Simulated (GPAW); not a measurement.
# Work function of Y2NOS MXene monolayer at several levels, part 2 of 2

Wanted: work functions and dipole of Y2NOS MXene monolayer, with the cost of each level.

GPAW 26.7.0; GPAW, PAW setups; layer in a repeated cell with vacuum, relaxation of atoms and in-plane cell (the session's first sound run).

So far, upper work function (eV): step 3 (the slab's potential, PBE, GPAW) 6.04; step 4 (revPBE) 5.89; step 5 (LDA) 6.38.

### Step 6. Self-consistent run: xc = "RPBE"

Level of this step: GPAW, PAW setups; slab in vacuum (GPAW).

The same geometry under RPBE, to see how far the functional moves the levels against the vacuum.

Contents of run.py:

```python
import json
import numpy as np
from ase import Atoms
from gpaw import GPAW, PW

slab = Atoms(
    ['S', 'Y', 'N', 'Y', 'O'],
    positions=[
        [0.00000, 2.01518, 9.00000],
        [1.74519, 1.00759, 10.98418],
        [0.00000, 0.00000, 12.13010],
        [0.00000, 2.01518, 13.86663],
        [1.74519, 1.00759, 14.60400]],
    cell=[[3.49039, 0.0, 0.0], [-1.74519, 3.02277, 0.0], [0.0, 0.0, 23.604]],
    pbc=[True, True, False])

slab.calc = GPAW(mode=PW(500), xc='RPBE', kpts={'size': (9, 9, 1), 'gamma': True},
                 occupations={'name': 'fermi-dirac', 'width': 0.05}, nbands='160%',
                 convergence={'density': 1e-05}, maxiter=200,
                 poissonsolver={'dipolelayer': 'xy'},
                 symmetry={'tolerance': 1e-3}, txt='slab.txt')
result = {}
energy = slab.get_potential_energy()
fermi = slab.calc.get_fermi_level()
v = slab.calc.get_electrostatic_potential().mean((0, 1)) - fermi
n = slab.calc.get_pseudo_density().mean((0, 1))
L = slab.cell[2, 2]
z = np.arange(len(v)) * L / len(v)
low, high = slab.positions[:, 2].min(), slab.positions[:, 2].max()
below, above = np.interp([low - 6.8, high + 6.8], z, v)
slopes = [np.interp(x, z, np.gradient(v, z)) for x in (low - 6.8, high + 6.8)]
eps = np.array([[slab.calc.get_eigenvalues(k, s) for k in range(len(slab.calc.get_ibz_k_points()))]
                for s in range(slab.calc.get_number_of_spins())]) - fermi
top, bottom = eps[eps < 0].max(), eps[eps > 0].min()
dipole = slab.get_dipole_moment()[2]
print(f'energy {energy:.4f} eV, Fermi level {fermi:.4f} eV, dipole {dipole:.5f} e A')
print(f'potential 6.8 A off the faces, from the Fermi level: lower {below:.4f} eV, upper {above:.4f} eV')
print(f'slope of the potential there: lower {slopes[0]:.5f}, upper {slopes[1]:.5f} eV/A')
print(f'nearest levels on the mesh: {top:.4f} and {bottom:.4f} eV')
print('magnetic moment', round(slab.get_magnetic_moment(), 3))
result.update(energy=energy, fermi=fermi, dipole=dipole, below=below, above=above, slopes=slopes, edges=[top, bottom],
              z=z.tolist(), v=v.tolist(), n=n.tolist(), positions=slab.positions.tolist(),
              forces=slab.get_forces(apply_constraint=False).tolist(), moments=slab.get_magnetic_moments().tolist())
json.dump(result, open('result.json', 'w'))
```

Command:

```bash
$ OMP_NUM_THREADS=1 OPENBLAS_NUM_THREADS=1 python run.py
```

The log of the run:

```text
energy -33.9326 eV, Fermi level -2.2794 eV, dipole 0.07406 e A
potential 6.8 A off the faces, from the Fermi level: lower 7.1617 eV, upper 5.8875 eV
slope of the potential there: lower -0.00050, upper 0.00027 eV/A
nearest levels on the mesh: -0.0495 and 0.0983 eV
magnetic moment 0.0
```

It took 72 s on 1 thread of Arm Neoverse V1, shared host; peak memory 0.26 GiB.

This step gave:

| Item | Value |
| --- | --- |
| dipole along the normal | 0.07406 e·Å |
| levels nearest the Fermi level on the mesh | -0.04946, 0.09832 eV from the Fermi level |
| upper work function | 5.887 eV |
| lower work function | 7.162 eV |

The electrostatic potential energy of an electron (without an applied field's), less the Fermi level, planar mean oscillates, so the rows of the table below give means over windows of 1 Å about each position, cut where the curve ends. Its maxima inside the range that stand out by 2 % of the span (Å: eV): 0.6: 7.16, 9.8: -0.202, 11.8: -5.87, 12.7: 0.218. Its minima: 9.0: -13.4, 11.0: -17.3, 12.1: -8.42, 13.9: -17.4.

Table of electrostatic potential energy of an electron (without an applied field's), less the Fermi level, planar mean by z; means over each step:

```csv
z (Å),"electrostatic potential energy of an electron (without an applied field's), less the Fermi level, planar mean (eV)"
0,6.92
1,7.16
2,7.16
3,7.16
4,7.16
5,7.16
6,7.15
7,7.04
8,4.47
9,-8.57
10,-2.50
11,-13.8
12,-6.27
13,-3.03
14,-15.0
15,-2.34
16,5.51
17,5.87
18,5.89
19,5.89
20,5.89
21,5.89
22,5.89
23,5.95
```

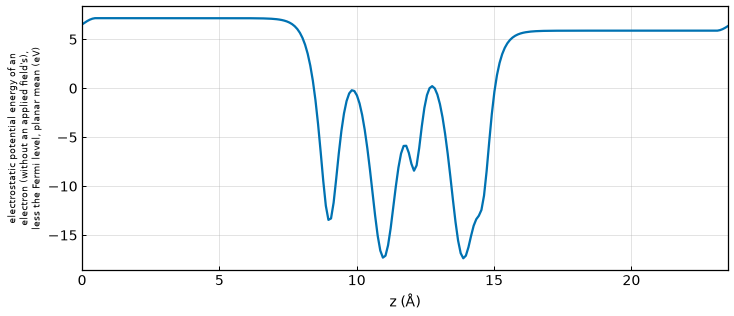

Electrostatic potential energy of an electron (without an applied field's), less the Fermi level, planar mean, plotted against z.

The upper face's work function is 5.887 eV, against 6.037 eV in the first plane-wave PBE run at this geometry.

### Step 7. OptPBE vdW: xc = "optPBE-vdW"

The same geometry under optPBE-vdW, to see how far the functional moves the levels against the vacuum (the van der Waals functionals take revPBE setups).

run.py: that of step 6 with these lines changed.

```diff
@@ -16,3 +16,3 @@
 
-slab.calc = GPAW(mode=PW(500), xc='RPBE', kpts={'size': (9, 9, 1), 'gamma': True},
+slab.calc = GPAW(mode=PW(500), xc='optPBE-vdW', kpts={'size': (9, 9, 1), 'gamma': True},
                  occupations={'name': 'fermi-dirac', 'width': 0.05}, nbands='160%',
```

The log of the run:

```text
energy -71.8443 eV, Fermi level -2.5536 eV, dipole 0.06792 e A
potential 6.8 A off the faces, from the Fermi level: lower 7.4480 eV, upper 6.2789 eV
slope of the potential there: lower -0.00053, upper 0.00027 eV/A
nearest levels on the mesh: -0.0485 and 0.0962 eV
magnetic moment 0.0
```

Wall time 85 s (1 thread); peak memory 0.46 GiB.

Numbers from this step:

```yaml
dipole_along_the_normal: 0.06792 e·Å
levels_nearest_the_fermi_level_on_the_mesh: -0.04853, 0.09623 eV from the Fermi level
upper_work_function: 6.279 eV
lower_work_function: 7.448 eV
```

The upper face's work function is 6.279 eV, against 6.037 eV in the first plane-wave PBE run at this geometry.

### Step 8. Self-consistent run: xc = "vdW-DF2"

The same geometry under vdW-DF2, to see how far the functional moves the levels against the vacuum (the van der Waals functionals take revPBE setups).

run.py: that of step 7 with these lines changed.

```diff
@@ -16,3 +16,3 @@
 
-slab.calc = GPAW(mode=PW(500), xc='optPBE-vdW', kpts={'size': (9, 9, 1), 'gamma': True},
+slab.calc = GPAW(mode=PW(500), xc='vdW-DF2', kpts={'size': (9, 9, 1), 'gamma': True},
                  occupations={'name': 'fermi-dirac', 'width': 0.05}, nbands='160%',
```

The log of the run:

```text
energy -236.5212 eV, Fermi level -2.6514 eV, dipole 0.06709 e A
potential 6.8 A off the faces, from the Fermi level: lower 7.6247 eV, upper 6.4702 eV
slope of the potential there: lower -0.00050, upper 0.00029 eV/A
nearest levels on the mesh: -0.0474 and 0.0934 eV
magnetic moment 0.0
```

Run time: 93 s. Hardware: 1 thread; peak memory 0.47 GiB.

This step gave:

```yaml
dipole_along_the_normal: 0.06709 e·Å
levels_nearest_the_fermi_level_on_the_mesh: -0.04738, 0.09342 eV from the Fermi level
upper_work_function: 6.470 eV
lower_work_function: 7.625 eV
```

The upper face's work function is 6.470 eV, against 6.037 eV in the first plane-wave PBE run at this geometry.

### Step 9. Real-space grid: mode = "fd"

A real-space grid is a second complete basis, so it checks the plane-wave result.

run.py: that of step 8 with these lines changed.

```diff
@@ -3,3 +3,3 @@
 from ase import Atoms
-from gpaw import GPAW, PW
+from gpaw import GPAW
 
@@ -16,3 +16,3 @@
 
-slab.calc = GPAW(mode=PW(500), xc='vdW-DF2', kpts={'size': (9, 9, 1), 'gamma': True},
+slab.calc = GPAW(mode='fd', h=0.18, xc='PBE', kpts={'size': (9, 9, 1), 'gamma': True},
                  occupations={'name': 'fermi-dirac', 'width': 0.05}, nbands='160%',
```

The log of the run:

```text
energy -36.9196 eV, Fermi level -6.6417 eV, dipole 0.06888 e A
potential 6.8 A off the faces, from the Fermi level: lower 7.2325 eV, upper 6.0510 eV
slope of the potential there: lower -0.00000, upper -0.00000 eV/A
nearest levels on the mesh: -0.0503 and 0.1000 eV
magnetic moment 0.0
```

Run time: 2.3 min. Hardware: 1 thread; peak memory 0.56 GiB.

This step gave:

```yaml
dipole_along_the_normal: 0.06888 e·Å
levels_nearest_the_fermi_level_on_the_mesh: -0.05033, 0.09996 eV from the Fermi level
upper_work_function: 6.051 eV
lower_work_function: 7.232 eV
```

The upper face's work function is 6.051 eV, against 6.037 eV in the first plane-wave PBE run at this geometry.

### Step 10. Atomic orbitals: mode = "lcao"

Atom-centred orbitals end a few angstrom from the surface, which tests how much the density's tail matters.

run.py: that of step 9 with these lines changed.

```diff
@@ -16,4 +16,4 @@
 
-slab.calc = GPAW(mode='fd', h=0.18, xc='PBE', kpts={'size': (9, 9, 1), 'gamma': True},
-                 occupations={'name': 'fermi-dirac', 'width': 0.05}, nbands='160%',
+slab.calc = GPAW(mode='lcao', basis='dzp', h=0.18, xc='PBE', kpts={'size': (9, 9, 1), 'gamma': True},
+                 occupations={'name': 'fermi-dirac', 'width': 0.05}, nbands='120%',
                  convergence={'density': 1e-05}, maxiter=200,
```

The log of the run:

```text
energy -34.7014 eV, Fermi level -6.7264 eV, dipole 0.06299 e A
potential 6.8 A off the faces, from the Fermi level: lower 7.2666 eV, upper 6.1862 eV
slope of the potential there: lower -0.00000, upper -0.00000 eV/A
nearest levels on the mesh: -0.0507 and 0.1031 eV
magnetic moment 0.0
```

It took 3.2 min on 1 thread; peak memory 0.33 GiB.

Numbers from this step:

```yaml
dipole_along_the_normal: 0.06299 e·Å
levels_nearest_the_fermi_level_on_the_mesh: -0.05071, 0.1031 eV from the Fermi level
upper_work_function: 6.186 eV
lower_work_function: 7.267 eV
```

The upper face's work function is 6.186 eV, against 6.037 eV in the first plane-wave PBE run at this geometry.

### Step 11. Cost and result by level

Times are for 1 thread of Arm Neoverse V1, shared host. Results by setting:

```csv
no.,run,upper work function (eV),lower work function (eV),time,memory (GiB)
1,pw,6.037,7.235,73 s,0.26
2,revPBE,5.893,7.157,73 s,0.26
3,LDA,6.381,7.425,71 s,0.26
4,RPBE,5.887,7.162,72 s,0.26
5,optPBE vdW,6.279,7.448,85 s,0.46
6,vdW DF2,6.470,7.625,93 s,0.47
7,fd,6.051,7.232,2.3 min,0.56
8,lcao,6.186,7.267,3.2 min,0.33
```

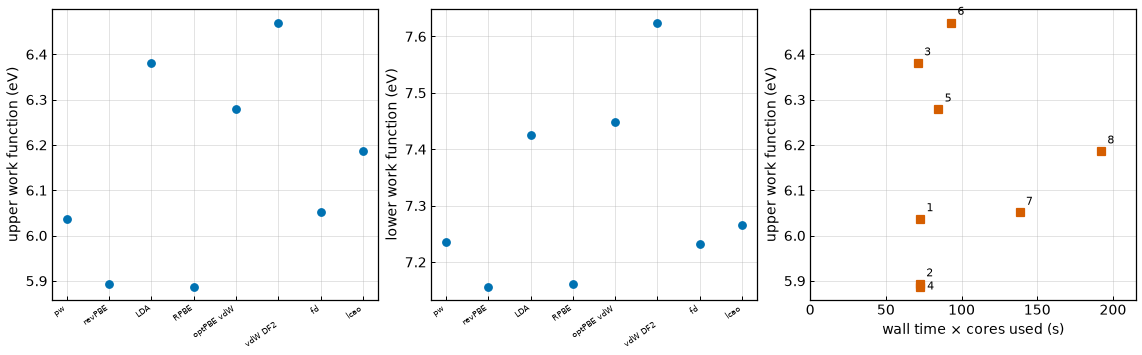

The series as plots; the last panel sets the first result against cost, with the runs numbered as in the table.

### Step 12. Side by side

Results and costs are gathered.

This step: comparison of work functions, dipole and cost (GPAW 26.7.0).

Ladder, by row:

```csv
step,code,"work function, upper (eV)","work function, lower (eV)",dipole (e Å),wall time (s),peak memory (GiB),threads
pw,GPAW,6.037,7.235,0.06963,72.7,0.26,1
revPBE,GPAW,5.893,7.157,0.07343,72.54,0.26,1
LDA,GPAW,6.381,7.425,0.06065,71.11,0.26,1
RPBE,GPAW,5.887,7.162,0.07406,72.33,0.26,1
optPBE-vdW,GPAW,6.279,7.448,0.06792,84.73,0.46,1
vdW-DF2,GPAW,6.47,7.625,0.06709,93.12,0.47,1
fd,GPAW,6.051,7.232,0.06888,138.4,0.56,1
lcao,GPAW,6.186,7.267,0.06299,192.2,0.33,1
```

### Step 13. Summary of results

- work function, upper and lower face: 6.037 and 7.235 eV
- dipole along the normal: 0.0696 e Å

In words: With plane waves and PBE the work function is 6.04 eV on the upper face and 7.24 eV on the lower. The two faces differ by 1.2 eV, the step that the slab's dipole makes (e p/(ε0 A) gives 1.2 eV), so the dipole layer is needed. Over the sound runs of the table the upper face's work function spans 5.887 (RPBE) to 6.470 eV (vdW-DF2). Atomic orbitals miss the plane-wave value by 0.15 eV, since they describe the tail of the density in the vacuum poorly. The relaxation of atoms and cell ran in a fully periodic cell without the dipole layer, so the atoms of this polar layer felt a small spurious field. The cell holds an odd number of electrons, so without spin polarisation it must come out metallic and without a moment, whatever its true state. The layer's cell and atoms come from the relaxation; spin-orbit coupling and temperature are left out.

[Logs are printed without paths, hosts, clocks, repeated set-up lines and the standing remarks that a program may print on its own settings, such as how far it seeks lower states.]

[Hosts, paths, dates, database ids (printed as entryN), source tags and the programs' standing remarks are cut or masked in the printed files.]
